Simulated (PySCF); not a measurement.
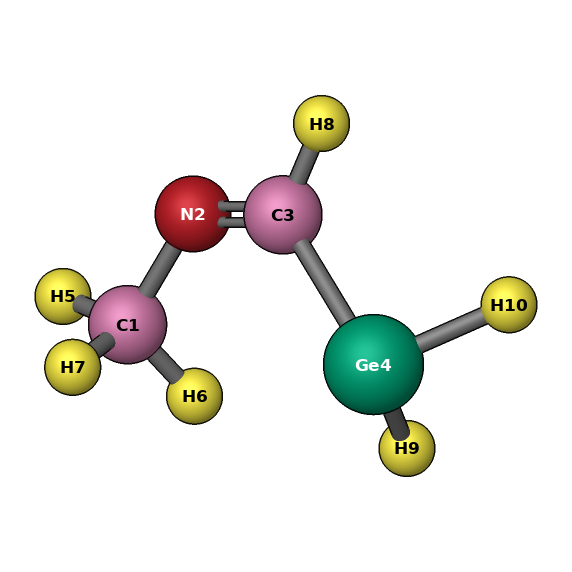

The questions are on Mulliken spin populations. State: neutral, doublet. Computed geometry: GFN2-xTB optimisation. No frequency run is at hand to confirm it as a minimum. Properties computed with UKS B3LYP, def2-TZVP-core on Ge, pcH-1 on C H N, non-relativistic (PySCF 2.14.0).

### Which atom carries the largest spin population?

Ge4 (0.69 e).

### Which atom has the lowest spin population?

C1, H5, H7 (0.00 e).

List the Mulliken spin populations.

```
atom  value (e)
  C1       0.00
  N2       0.18
  C3       0.04
 Ge4       0.69
  H5       0.00
  H6       0.02
  H7       0.00
  H8       0.03
  H9       0.02
 H10       0.02
```

Mulliken values depend strongly on the basis set. The geometry is semi-empirical. Around Ge such bond lengths and angles can be off by a tenth of an ångström or more and by several degrees, and values that hang on the shape move with them.

Time and hardware: the PySCF run behind this (10 atoms in its input) took 73 s (wall time) on one thread of Arm Neoverse V1, with a peak memory of 0.81 GiB. The host was shared, so the time is rough.
